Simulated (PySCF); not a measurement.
C3H5B2F3Si

```xyz
14

B    -0.8216   -1.4823   -1.6762
Si   -0.6597    0.2851   -0.8564
B     1.1893    0.9673   -0.6955
C     1.9812    0.6363    0.5192
C     2.5815    0.3626    1.5328
C    -1.3138    0.1052    0.9992
F    -2.6195   -0.2428    1.0686
F    -1.1967    1.2351    1.7318
F    -0.6433   -0.8505    1.6833
H    -0.9933   -1.5976   -2.8264
H    -0.6771   -2.4608   -1.0533
H    -1.6195    1.3182   -1.3151
H     1.6870    1.5972   -1.5484
H     3.1049    0.1265    2.4143
```

Geometry: GFN2-xTB.

Theory: PBE0/pcSseg-1, SCF density, gas phase, non-relativistic in PySCF.

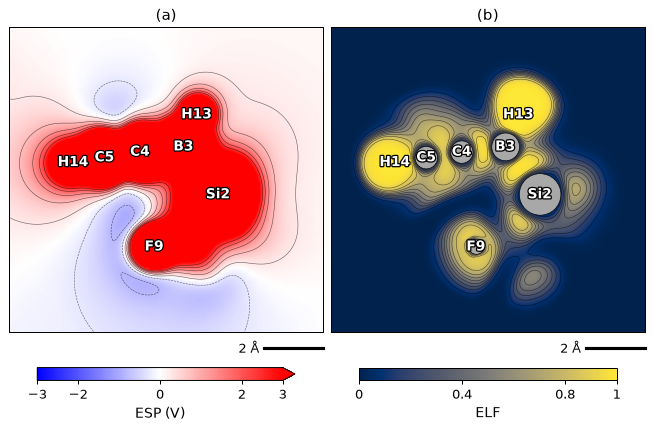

Figure 1. (a) molecular electrostatic potential; (b) ELF on the plane of atoms Si2, B3 and H13. Grey discs cover the atomic cores in the ELF map.

**Describe what can be read from this map.**

- The section cuts through Si, B, C, F and H sites.
- C–C (1.21 Å): the ELF peaks at about 0.85 between the atoms: a short, multiple covalent bond.
- C–B (1.49 Å): the ELF peaks at about 0.95 between the atoms, as expected for localised, covalent bonding.
- Si–B (1.98 Å): the ELF peaks at about 1 between the atoms; a covalent bond.
- C–H (1.05 Å): the ELF climbs to about 1 towards the hydrogen, as it does in any bond to H: a covalent bond by its length.
- B–H (1.17 Å): the ELF climbs to about 1 towards the hydrogen: an ordinary covalent bond to hydrogen.
- The ELF also peaks beside F9, away from the bonds: lone-pair regions.
- In this plane, outside the dense part of the molecule, the potential is most negative (−1.0 V) near F9.

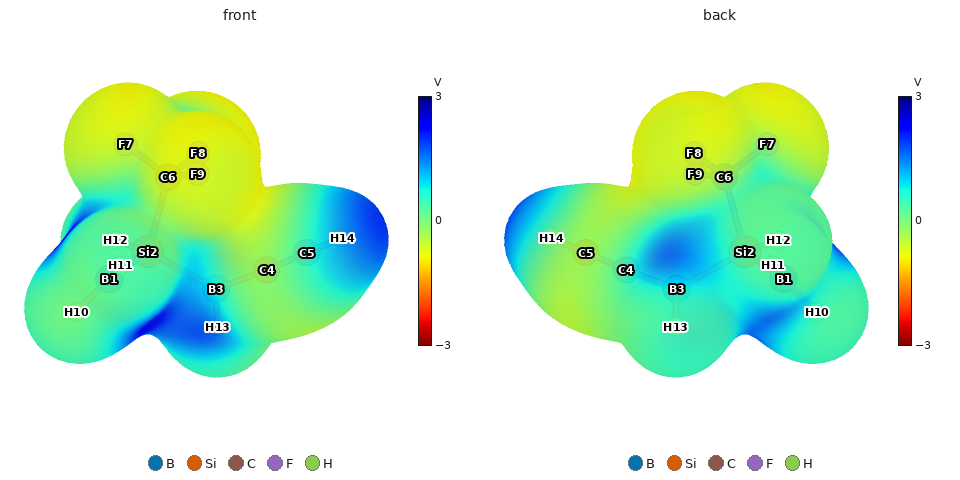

Figure 2. The electrostatic potential painted on the density surface at 0.002 e/bohr³, seen from the front and from behind; the colour scale runs from red (negative) to blue (positive).

**Describe the electrostatic potential map.**

The most negative region (about −0.9 V) lies over F7, F8 and F9, the most positive (about +2.3 V) over B1.

**What dipole moment does the calculation give?**

Its dipole moment is 2.56 D.

Cost: the PBE0/pcSseg-1 NMR shielding run behind this (14 atoms in its input) took 69 s (wall time) on one thread of Arm Neoverse N1, with a peak memory of 0.82 GiB. The host was shared with other jobs.
